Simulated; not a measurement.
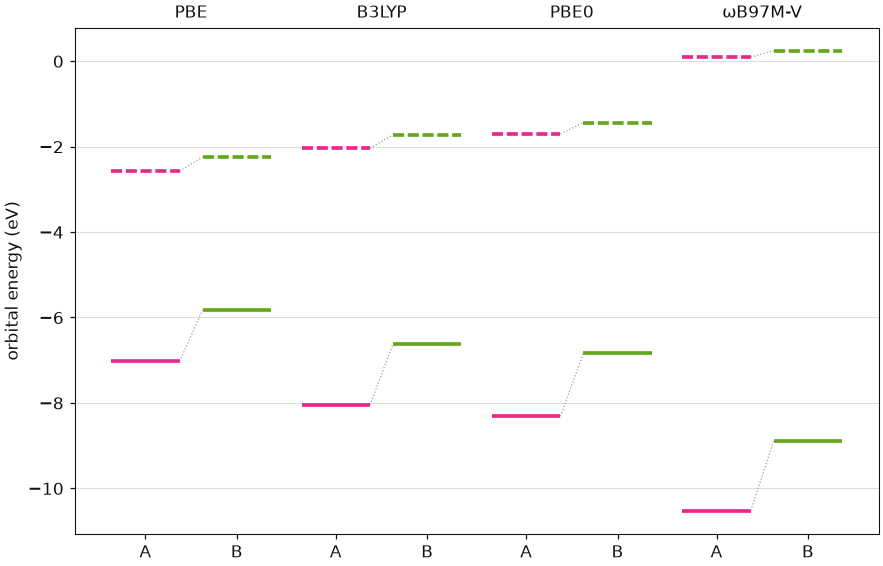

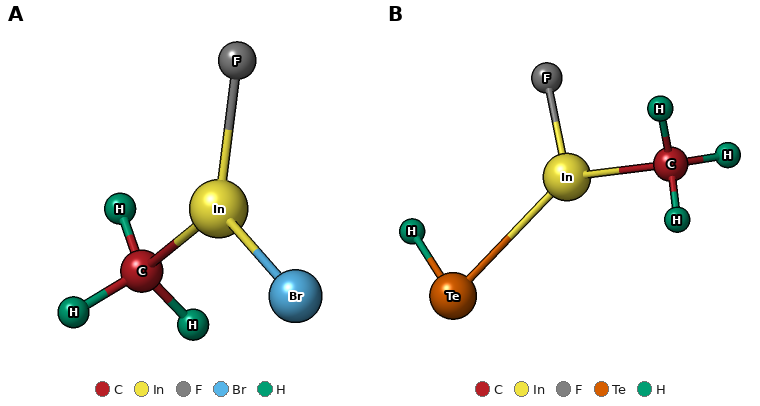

One change: A, CH₃BrFIn (SMILES [CH3][In]([F])[Br]), becomes B, CH₄FInTe (SMILES [CH3][In]([F])[TeH]). Br on In is replaced by TeH. HOMO (solid) and LUMO (dashed) computed in def2-TZVPP at PBE0-D4/def2-TZVP geometries, both minima by their frequencies, gas phase. Empty levels above zero depend strongly on the basis.

### What does the change do to HOMO and LUMO?

PBE: the HOMO rises by 1.21 eV, the LUMO rises by 0.33 eV, and the separation goes from 4.46 to 3.58 eV. B3LYP: the HOMO rises by 1.42 eV, the LUMO rises by 0.31 eV, and the separation goes from 6.01 to 4.90 eV. PBE0: the HOMO rises by 1.47 eV, the LUMO rises by 0.26 eV, and the separation goes from 6.61 to 5.40 eV. ωB97M-V: the HOMO rises by 1.63 eV, the LUMO rises by 0.15 eV, and the separation goes from 10.62 to 9.14 eV.

### Do the functionals agree on the effect?

They agree on the direction for both levels; the HOMO shift lies between 1.21 and 1.63 eV and the LUMO shift between 0.15 and 0.33 eV, while the separations themselves differ by up to 6.2 eV between functionals.

Note: core potentials past krypton; spin-orbit coupling is left out, and with In and Te it can shift these values.
